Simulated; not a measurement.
**Molecular dynamics, with input and output: AlHF$_{2}$ (part 1 of 3)**

The run: molecular dynamics of AlHF$_{2}$. Method and program: RKS PBE0/def2-SVP.

It belongs to a series of runs on one base structure; here: dynamics from the highest image of the converged band. Figures and captions count atoms from 1; the log counts them from 0 in places.

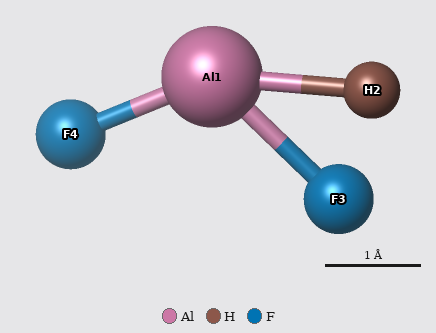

The input geometry (ball-and-stick view, seen at a tilt; atoms are numbered from 1 in the order of the input). Sticks mark near contacts.

**Input file**
```yaml
crystal:
  periodic: [false, false, false]
  atoms:
    - { symbol: Al, position_ang: [-0.233807, -2.9e-05, 0.408691] }
    - { symbol: H, position_ang: [1.203036, -2.2e-05, 1.334189] }
    - { symbol: F, position_ang: [1.603104, 4.3e-05, 0.150781] }
    - { symbol: F, position_ang: [-1.072733, 6.0e-06, -1.027761] }
basis:
  gaussian: { orbitals: def2-SVP }
hamiltonian:
  xc: pbe0
md:
  timestep: 0.5
  n_steps: 200
  ensemble: nve
  temperature: 100.0
  initial_velocities: maxwell_boltzmann
  seed: 8835
```

Machine: 1 thread of Arm Neoverse V2, 24 GiB of memory available, shared host.

Launch command:
```bash
dft run input.yaml --threads 1 --pin off --max-ram 2048MiB --backend cpu --events-out ev --progress --plain --runs-dir out
```

**Log**
```
Engine: dft, aarch64-unknown-linux-gnu
Functional definition: PBE0
  parameter a = 0.25
  parameter kappa = 0.804
  parameter beta = 0.06672455060314922
  exchange = (1 - a)*pbe_x(kappa = kappa, mu = beta*pi^2/3) + a*exact_x
  correlation = pbe_c(beta = beta)
501 factors; integrals over basis functions are off by at most 3.7e-4 eV
mean field evaluation 1: about -12029.4407 eV, gradient 4.4e1 eV
mean field evaluation 2: about -12020.9241 eV, gradient 8.5e1 eV
mean field evaluation 4: about -12032.7055 eV, gradient 4.1e0 eV
mean field evaluation 8: about -12032.7332 eV, gradient 1.6e-2 eV
mean field -12032.73322276 eV, -442.1947898568 hartree, gradient 4.1e-5 eV, S^2 0.000000; 0 other end points of the search recorded, 0 dependent functions left out
the calculation of the forces begins
reference -12032.73324946 eV, -442.1947908381 hartree; 16, 16 occupied and 35, 35 virtual orbitals, 501 factors
md step     0: t =     0.00 fs  T =   100.0 K  F+E_penalty+E_count = -12032.73322276 eV  E_kin = 0.025852 eV  conserved = -12032.70737076 eV  (24 SCF iters)
these checks for a lower state are left out or cut short: starts, cluster_reference, orbital_swaps, neighbouring_geometries, increment
501 factors; integrals over basis functions are off by at most 3.6e-4 eV
mean field evaluation 16: about -12032.7327 eV, gradient 2.0e-4 eV
mean field -12032.73279060 eV, -442.1947739754 hartree, gradient 1.8e-5 eV, S^2 0.000000; 0 other end points of the search recorded, 0 dependent functions left out
the calculation of the forces begins
reference -12032.73281731 eV, -442.1947749568 hartree; 16, 16 occupied and 35, 35 virtual orbitals, 501 factors
md step     1: t =     0.50 fs  T =    98.3 K  F+E_penalty+E_count = -12032.73279060 eV  E_kin = 0.025421 eV  conserved = -12032.70736934 eV  (26 SCF iters)
[... from here on the SCF iterations and repeated set-up lines of each step are left out, up to the last step ...]
md step     2: t =     1.00 fs  T =    93.7 K  F+E_penalty+E_count = -12032.73157645 eV  E_kin = 0.024214 eV  conserved = -12032.70736248 eV  (26 SCF iters)
md step     3: t =     1.50 fs  T =    86.4 K  F+E_penalty+E_count = -12032.72969528 eV  E_kin = 0.022345 eV  conserved = -12032.70735055 eV  (26 SCF iters)
md step     4: t =     2.00 fs  T =    77.4 K  F+E_penalty+E_count = -12032.72734171 eV  E_kin = 0.020007 eV  conserved = -12032.70733455 eV  (22 SCF iters)
md step     5: t =     2.50 fs  T =    67.5 K  F+E_penalty+E_count = -12032.72477369 eV  E_kin = 0.017458 eV  conserved = -12032.70731606 eV  (22 SCF iters)
md step     6: t =     3.00 fs  T =    58.0 K  F+E_penalty+E_count = -12032.72228738 eV  E_kin = 0.014990 eV  conserved = -12032.70729706 eV  (22 SCF iters)
md step     7: t =     3.50 fs  T =    49.9 K  F+E_penalty+E_count = -12032.72018571 eV  E_kin = 0.012906 eV  conserved = -12032.70727969 eV  (22 SCF iters)
md step     8: t =     4.00 fs  T =    44.4 K  F+E_penalty+E_count = -12032.71874490 eV  E_kin = 0.011479 eV  conserved = -12032.70726590 eV  (22 SCF iters)
md step     9: t =     4.50 fs  T =    42.3 K  F+E_penalty+E_count = -12032.71818407 eV  E_kin = 0.010927 eV  conserved = -12032.70725712 eV  (22 SCF iters)
md step    10: t =     5.00 fs  T =    44.1 K  F+E_penalty+E_count = -12032.71864293 eV  E_kin = 0.011389 eV  conserved = -12032.70725399 eV  (23 SCF iters)
md step    11: t =     5.50 fs  T =    50.0 K  F+E_penalty+E_count = -12032.72017183 eV  E_kin = 0.012916 eV  conserved = -12032.70725622 eV  (22 SCF iters)
md step    12: t =     6.00 fs  T =    59.9 K  F+E_penalty+E_count = -12032.72273641 eV  E_kin = 0.015474 eV  conserved = -12032.70726260 eV  (24 SCF iters)
md step    13: t =     6.50 fs  T =    73.4 K  F+E_penalty+E_count = -12032.72623664 eV  E_kin = 0.018965 eV  conserved = -12032.70727117 eV  (24 SCF iters)
md step    14: t =     7.00 fs  T =    90.0 K  F+E_penalty+E_count = -12032.73053778 eV  E_kin = 0.023258 eV  conserved = -12032.70727947 eV  (23 SCF iters)
md step    15: t =     7.50 fs  T =   109.2 K  F+E_penalty+E_count = -12032.73550894 eV  E_kin = 0.028224 eV  conserved = -12032.70728494 eV  (24 SCF iters)
md step    16: t =     8.00 fs  T =   130.7 K  F+E_penalty+E_count = -12032.74106395 eV  E_kin = 0.033779 eV  conserved = -12032.70728519 eV  (25 SCF iters)
md step    17: t =     8.50 fs  T =   154.4 K  F+E_penalty+E_count = -12032.74719981 eV  E_kin = 0.039922 eV  conserved = -12032.70727826 eV  (25 SCF iters)
md step    18: t =     9.00 fs  T =   180.9 K  F+E_penalty+E_count = -12032.75402845 eV  E_kin = 0.046766 eV  conserved = -12032.70726280 eV  (25 SCF iters)
md step    19: t =     9.50 fs  T =   211.1 K  F+E_penalty+E_count = -12032.76179988 eV  E_kin = 0.054562 eV  conserved = -12032.70723807 eV  (25 SCF iters)
md step    20: t =    10.00 fs  T =   246.4 K  F+E_penalty+E_count = -12032.77091564 eV  E_kin = 0.063712 eV  conserved = -12032.70720391 eV  (23 SCF iters)
md step    21: t =    10.50 fs  T =   289.2 K  F+E_penalty+E_count = -12032.78193363 eV  E_kin = 0.074773 eV  conserved = -12032.70716068 eV  (24 SCF iters)
md step    22: t =    11.00 fs  T =   342.2 K  F+E_penalty+E_count = -12032.79556516 eV  E_kin = 0.088456 eV  conserved = -12032.70710905 eV  (24 SCF iters)
md step    23: t =    11.50 fs  T =   408.5 K  F+E_penalty+E_count = -12032.81266670 eV  E_kin = 0.105617 eV  conserved = -12032.70705006 eV  (25 SCF iters)
md step    24: t =    12.00 fs  T =   492.2 K  F+E_penalty+E_count = -12032.83422694 eV  E_kin = 0.127242 eV  conserved = -12032.70698504 eV  (24 SCF iters)
md step    25: t =    12.50 fs  T =   597.4 K  F+E_penalty+E_count = -12032.86134978 eV  E_kin = 0.154434 eV  conserved = -12032.70691540 eV  (25 SCF iters)
md step    26: t =    13.00 fs  T =   728.7 K  F+E_penalty+E_count = -12032.89523355 eV  E_kin = 0.188390 eV  conserved = -12032.70684319 eV  (25 SCF iters)
md step    27: t =    13.50 fs  T =   891.1 K  F+E_penalty+E_count = -12032.93714326 eV  E_kin = 0.230372 eV  conserved = -12032.70677106 eV  (25 SCF iters)
md step    28: t =    14.00 fs  T =  1089.6 K  F+E_penalty+E_count = -12032.98837404 eV  E_kin = 0.281672 eV  conserved = -12032.70670231 eV  (25 SCF iters)
md step    29: t =    14.50 fs  T =  1329.0 K  F+E_penalty+E_count = -12033.05020363 eV  E_kin = 0.343562 eV  conserved = -12032.70664123 eV  (25 SCF iters)
md step    30: t =    15.00 fs  T =  1613.9 K  F+E_penalty+E_count = -12033.12383100 eV  E_kin = 0.417238 eV  conserved = -12032.70659313 eV  (25 SCF iters)
md step    31: t =    15.50 fs  T =  1948.5 K  F+E_penalty+E_count = -12033.21030017 eV  E_kin = 0.503736 eV  conserved = -12032.70656406 eV  (25 SCF iters)
md step    32: t =    16.00 fs  T =  2335.8 K  F+E_penalty+E_count = -12033.31040858 eV  E_kin = 0.603847 eV  conserved = -12032.70656140 eV  (25 SCF iters)
md step    33: t =    16.50 fs  T =  2777.4 K  F+E_penalty+E_count = -12033.42459992 eV  E_kin = 0.718007 eV  conserved = -12032.70659298 eV  (24 SCF iters)
md step    34: t =    17.00 fs  T =  3273.2 K  F+E_penalty+E_count = -12033.55284884 eV  E_kin = 0.846182 eV  conserved = -12032.70666635 eV  (23 SCF iters)
md step    35: t =    17.50 fs  T =  3820.8 K  F+E_penalty+E_count = -12033.69454710 eV  E_kin = 0.987759 eV  conserved = -12032.70678822 eV  (24 SCF iters)
md step    36: t =    18.00 fs  T =  4415.3 K  F+E_penalty+E_count = -12033.84840312 eV  E_kin = 1.141440 eV  conserved = -12032.70696355 eV  (23 SCF iters)
md step    37: t =    18.50 fs  T =  5048.6 K  F+E_penalty+E_count = -12034.01237008 eV  E_kin = 1.305176 eV  conserved = -12032.70719366 eV  (23 SCF iters)
md step    38: t =    19.00 fs  T =  5710.0 K  F+E_penalty+E_count = -12034.18362321 eV  E_kin = 1.476147 eV  conserved = -12032.70747594 eV  (23 SCF iters)
md step    39: t =    19.50 fs  T =  6385.6 K  F+E_penalty+E_count = -12034.35859890 eV  E_kin = 1.650796 eV  conserved = -12032.70780334 eV  (22 SCF iters)
md step    40: t =    20.00 fs  T =  7059.2 K  F+E_penalty+E_count = -12034.53310366 eV  E_kin = 1.824940 eV  conserved = -12032.70816394 eV  (23 SCF iters)
md step    41: t =    20.50 fs  T =  7712.9 K  F+E_penalty+E_count = -12034.70249346 eV  E_kin = 1.993952 eV  conserved = -12032.70854170 eV  (23 SCF iters)
md step    42: t =    21.00 fs  T =  8328.2 K  F+E_penalty+E_count = -12034.86191413 eV  E_kin = 2.152997 eV  conserved = -12032.70891730 eV  (23 SCF iters)
md step    43: t =    21.50 fs  T =  8886.4 K  F+E_penalty+E_count = -12035.00659064 eV  E_kin = 2.297323 eV  conserved = -12032.70926783 eV  (22 SCF iters)
md step    44: t =    22.00 fs  T =  9371.0 K  F+E_penalty+E_count = -12035.13215256 eV  E_kin = 2.422582 eV  conserved = -12032.70957041 eV  (22 SCF iters)
md step    45: t =    22.50 fs  T =  9767.7 K  F+E_penalty+E_count = -12035.23495324 eV  E_kin = 2.525149 eV  conserved = -12032.70980411 eV  (22 SCF iters)
md step    46: t =    23.00 fs  T = 10066.5 K  F+E_penalty+E_count = -12035.31233984 eV  E_kin = 2.602385 eV  conserved = -12032.70995523 eV  (22 SCF iters)
md step    47: t =    23.50 fs  T = 10261.5 K  F+E_penalty+E_count = -12035.36282082 eV  E_kin = 2.652801 eV  conserved = -12032.71001957 eV  (22 SCF iters)
md step    48: t =    24.00 fs  T = 10351.6 K  F+E_penalty+E_count = -12035.38610270 eV  E_kin = 2.676100 eV  conserved = -12032.71000246 eV  (22 SCF iters)
md step    49: t =    24.50 fs  T = 10340.0 K  F+E_penalty+E_count = -12035.38300517 eV  E_kin = 2.673090 eV  conserved = -12032.70991512 eV  (22 SCF iters)
md step    50: t =    25.00 fs  T = 10233.3 K  F+E_penalty+E_count = -12035.35529266 eV  E_kin = 2.645521 eV  conserved = -12032.70977149 eV  (23 SCF iters)
md step    51: t =    25.50 fs  T = 10041.3 K  F+E_penalty+E_count = -12035.30546925 eV  E_kin = 2.595882 eV  conserved = -12032.70958724 eV  (23 SCF iters)
md step    52: t =    26.00 fs  T =  9775.6 K  F+E_penalty+E_count = -12035.23656859 eV  E_kin = 2.527194 eV  conserved = -12032.70937490 eV  (23 SCF iters)
md step    53: t =    26.50 fs  T =  9449.3 K  F+E_penalty+E_count = -12035.15197487 eV  E_kin = 2.442829 eV  conserved = -12032.70914594 eV  (23 SCF iters)
md step    54: t =    27.00 fs  T =  9076.1 K  F+E_penalty+E_count = -12035.05527142 eV  E_kin = 2.346363 eV  conserved = -12032.70890826 eV  (23 SCF iters)
md step    55: t =    27.50 fs  T =  8670.3 K  F+E_penalty+E_count = -12034.95012471 eV  E_kin = 2.241455 eV  conserved = -12032.70866947 eV  (23 SCF iters)
md step    56: t =    28.00 fs  T =  8246.0 K  F+E_penalty+E_count = -12034.84018627 eV  E_kin = 2.131751 eV  conserved = -12032.70843517 eV  (23 SCF iters)
md step    57: t =    28.50 fs  T =  7816.8 K  F+E_penalty+E_count = -12034.72901218 eV  E_kin = 2.020801 eV  conserved = -12032.70821096 eV  (23 SCF iters)
md step    58: t =    29.00 fs  T =  7395.9 K  F+E_penalty+E_count = -12034.61998513 eV  E_kin = 1.911983 eV  conserved = -12032.70800221 eV  (23 SCF iters)
md step    59: t =    29.50 fs  T =  6995.3 K  F+E_penalty+E_count = -12034.51623528 eV  E_kin = 1.808421 eV  conserved = -12032.70781460 eV  (22 SCF iters)
md step    60: t =    30.00 fs  T =  6625.8 K  F+E_penalty+E_count = -12034.42055569 eV  E_kin = 1.712901 eV  conserved = -12032.70765446 eV  (23 SCF iters)
md step    61: t =    30.50 fs  T =  6296.6 K  F+E_penalty+E_count = -12034.33531179 eV  E_kin = 1.627784 eV  conserved = -12032.70752764 eV  (23 SCF iters)
md step    62: t =    31.00 fs  T =  6014.7 K  F+E_penalty+E_count = -12034.26235175 eV  E_kin = 1.554912 eV  conserved = -12032.70743999 eV  (23 SCF iters)
md step    63: t =    31.50 fs  T =  5784.9 K  F+E_penalty+E_count = -12034.20291997 eV  E_kin = 1.495524 eV  conserved = -12032.70739640 eV  (23 SCF iters)
md step    64: t =    32.00 fs  T =  5609.6 K  F+E_penalty+E_count = -12034.15758387 eV  E_kin = 1.450183 eV  conserved = -12032.70740092 eV  (23 SCF iters)
md step    65: t =    32.50 fs  T =  5487.9 K  F+E_penalty+E_count = -12034.12617783 eV  E_kin = 1.418722 eV  conserved = -12032.70745549 eV  (23 SCF iters)
md step    66: t =    33.00 fs  T =  5416.3 K  F+E_penalty+E_count = -12034.10777072 eV  E_kin = 1.400210 eV  conserved = -12032.70756086 eV  (23 SCF iters)
md step    67: t =    33.50 fs  T =  5388.1 K  F+E_penalty+E_count = -12034.10065504 eV  E_kin = 1.392938 eV  conserved = -12032.70771701 eV  (23 SCF iters)
md step    68: t =    34.00 fs  T =  5393.9 K  F+E_penalty+E_count = -12034.10235676 eV  E_kin = 1.394435 eV  conserved = -12032.70792183 eV  (23 SCF iters)
md step    69: t =    34.50 fs  T =  5421.3 K  F+E_penalty+E_count = -12034.10967356 eV  E_kin = 1.401503 eV  conserved = -12032.70817094 eV  (23 SCF iters)
md step    70: t =    35.00 fs  T =  5455.2 K  F+E_penalty+E_count = -12034.11874549 eV  E_kin = 1.410287 eV  conserved = -12032.70845824 eV  (23 SCF iters)
md step    71: t =    35.50 fs  T =  5478.8 K  F+E_penalty+E_count = -12034.12515119 eV  E_kin = 1.416374 eV  conserved = -12032.70877752 eV  (23 SCF iters)
md step    72: t =    36.00 fs  T =  5473.1 K  F+E_penalty+E_count = -12034.12401968 eV  E_kin = 1.414898 eV  conserved = -12032.70912130 eV  (23 SCF iters)
md step    73: t =    36.50 fs  T =  5418.1 K  F+E_penalty+E_count = -12034.11017164 eV  E_kin = 1.400693 eV  conserved = -12032.70947907 eV  (23 SCF iters)
md step    74: t =    37.00 fs  T =  5293.6 K  F+E_penalty+E_count = -12034.07832807 eV  E_kin = 1.368497 eV  conserved = -12032.70983134 eV  (23 SCF iters)
md step    75: t =    37.50 fs  T =  5080.2 K  F+E_penalty+E_count = -12034.02347607 eV  E_kin = 1.313338 eV  conserved = -12032.71013846 eV  (23 SCF iters)
md step    76: t =    38.00 fs  T =  4762.5 K  F+E_penalty+E_count = -12033.94153823 eV  E_kin = 1.231208 eV  conserved = -12032.71033040 eV  (23 SCF iters)
md step    77: t =    38.50 fs  T =  4333.0 K  F+E_penalty+E_count = -12033.83047739 eV  E_kin = 1.120170 eV  conserved = -12032.71030713 eV  (24 SCF iters)
md step    78: t =    39.00 fs  T =  3798.0 K  F+E_penalty+E_count = -12033.69180806 eV  E_kin = 0.981850 eV  conserved = -12032.70995848 eV  (23 SCF iters)
md step    79: t =    39.50 fs  T =  3183.4 K  F+E_penalty+E_count = -12033.53217907 eV  E_kin = 0.822967 eV  conserved = -12032.70921224 eV  (22 SCF iters)
md step    80: t =    40.00 fs  T =  2538.4 K  F+E_penalty+E_count = -12033.36433270 eV  E_kin = 0.656240 eV  conserved = -12032.70809286 eV  (24 SCF iters)
md step    81: t =    40.50 fs  T =  1933.3 K  F+E_penalty+E_count = -12033.20656120 eV  E_kin = 0.499791 eV  conserved = -12032.70677005 eV  (24 SCF iters)
md step    82: t =    41.00 fs  T =  1448.2 K  F+E_penalty+E_count = -12033.07995688 eV  E_kin = 0.374401 eV  conserved = -12032.70555638 eV  (24 SCF iters)
md step    83: t =    41.50 fs  T =  1155.7 K  F+E_penalty+E_count = -12033.00358342 eV  E_kin = 0.298772 eV  conserved = -12032.70481102 eV  (25 SCF iters)
md step    84: t =    42.00 fs  T =  1099.6 K  F+E_penalty+E_count = -12032.98904176 eV  E_kin = 0.284263 eV  conserved = -12032.70477838 eV  (24 SCF iters)
md step    85: t =    42.50 fs  T =  1281.7 K  F+E_penalty+E_count = -12033.03681335 eV  E_kin = 0.331355 eV  conserved = -12032.70545883 eV  (24 SCF iters)
md step    86: t =    43.00 fs  T =  1662.0 K  F+E_penalty+E_count = -12033.13625842 eV  E_kin = 0.429651 eV  conserved = -12032.70660791 eV  (25 SCF iters)
md step    87: t =    43.50 fs  T =  2171.6 K  F+E_penalty+E_count = -12033.26926057 eV  E_kin = 0.561392 eV  conserved = -12032.70786878 eV  (23 SCF iters)
md step    88: t =    44.00 fs  T =  2733.6 K  F+E_penalty+E_count = -12033.41561645 eV  E_kin = 0.706685 eV  conserved = -12032.70893190 eV  (23 SCF iters)
md step    89: t =    44.50 fs  T =  3280.9 K  F+E_penalty+E_count = -12033.55780289 eV  E_kin = 0.848172 eV  conserved = -12032.70963083 eV  (23 SCF iters)
md step    90: t =    45.00 fs  T =  3766.5 K  F+E_penalty+E_count = -12033.68366255 eV  E_kin = 0.973716 eV  conserved = -12032.70994609 eV  (24 SCF iters)
md step    91: t =    45.50 fs  T =  4165.7 K  F+E_penalty+E_count = -12033.78686913 eV  E_kin = 1.076913 eV  conserved = -12032.70995643 eV  (23 SCF iters)
md step    92: t =    46.00 fs  T =  4472.1 K  F+E_penalty+E_count = -12033.86589050 eV  E_kin = 1.156117 eV  conserved = -12032.70977359 eV  (23 SCF iters)
md step    93: t =    46.50 fs  T =  4691.7 K  F+E_penalty+E_count = -12033.92238549 eV  E_kin = 1.212889 eV  conserved = -12032.70949624 eV  (24 SCF iters)
md step    94: t =    47.00 fs  T =  4837.3 K  F+E_penalty+E_count = -12033.95972765 eV  E_kin = 1.250539 eV  conserved = -12032.70918883 eV  (24 SCF iters)
md step    95: t =    47.50 fs  T =  4924.5 K  F+E_penalty+E_count = -12033.98197866 eV  E_kin = 1.273092 eV  conserved = -12032.70888652 eV  (23 SCF iters)
md step    96: t =    48.00 fs  T =  4969.4 K  F+E_penalty+E_count = -12033.99328990 eV  E_kin = 1.284683 eV  conserved = -12032.70860723 eV  (23 SCF iters)
md step    97: t =    48.50 fs  T =  4986.9 K  F+E_penalty+E_count = -12033.99757588 eV  E_kin = 1.289215 eV  conserved = -12032.70836078 eV  (23 SCF iters)
md step    98: t =    49.00 fs  T =  4990.7 K  F+E_penalty+E_count = -12033.99833811 eV  E_kin = 1.290187 eV  conserved = -12032.70815097 eV  (23 SCF iters)
md step    99: t =    49.50 fs  T =  4992.3 K  F+E_penalty+E_count = -12033.99858690 eV  E_kin = 1.290608 eV  conserved = -12032.70797872 eV  (23 SCF iters)
md step   100: t =    50.00 fs  T =  5001.5 K  F+E_penalty+E_count = -12034.00082285 eV  E_kin = 1.292982 eV  conserved = -12032.70784110 eV  (23 SCF iters)
md step   101: t =    50.50 fs  T =  5026.1 K  F+E_penalty+E_count = -12034.00706915 eV  E_kin = 1.299336 eV  conserved = -12032.70773321 eV  (23 SCF iters)
md step   102: t =    51.00 fs  T =  5072.3 K  F+E_penalty+E_count = -12034.01893195 eV  E_kin = 1.311281 eV  conserved = -12032.70765098 eV  (23 SCF iters)
md step   103: t =    51.50 fs  T =  5145.0 K  F+E_penalty+E_count = -12034.03766297 eV  E_kin = 1.330073 eV  conserved = -12032.70758989 eV  (24 SCF iters)
md step   104: t =    52.00 fs  T =  5247.8 K  F+E_penalty+E_count = -12034.06421902 eV  E_kin = 1.356672 eV  conserved = -12032.70754672 eV  (23 SCF iters)
md step   105: t =    52.50 fs  T =  5383.7 K  F+E_penalty+E_count = -12034.09930586 eV  E_kin = 1.391786 eV  conserved = -12032.70751949 eV  (23 SCF iters)
md step   106: t =    53.00 fs  T =  5554.3 K  F+E_penalty+E_count = -12034.14340529 eV  E_kin = 1.435898 eV  conserved = -12032.70750734 eV  (23 SCF iters)
md step   107: t =    53.50 fs  T =  5760.8 K  F+E_penalty+E_count = -12034.19678595 eV  E_kin = 1.489275 eV  conserved = -12032.70751061 eV  (23 SCF iters)
md step   108: t =    54.00 fs  T =  6003.3 K  F+E_penalty+E_count = -12034.25949772 eV  E_kin = 1.551967 eV  conserved = -12032.70753072 eV  (23 SCF iters)
md step   109: t =    54.50 fs  T =  6281.1 K  F+E_penalty+E_count = -12034.33135083 eV  E_kin = 1.623781 eV  conserved = -12032.70756950 eV  (23 SCF iters)
```

Cost: the PBE0/def2-SVP dynamics run behind this (4 atoms in its input) took 2.5 min on one thread of Arm Neoverse V2. The machine was shared, and the program was a development build.
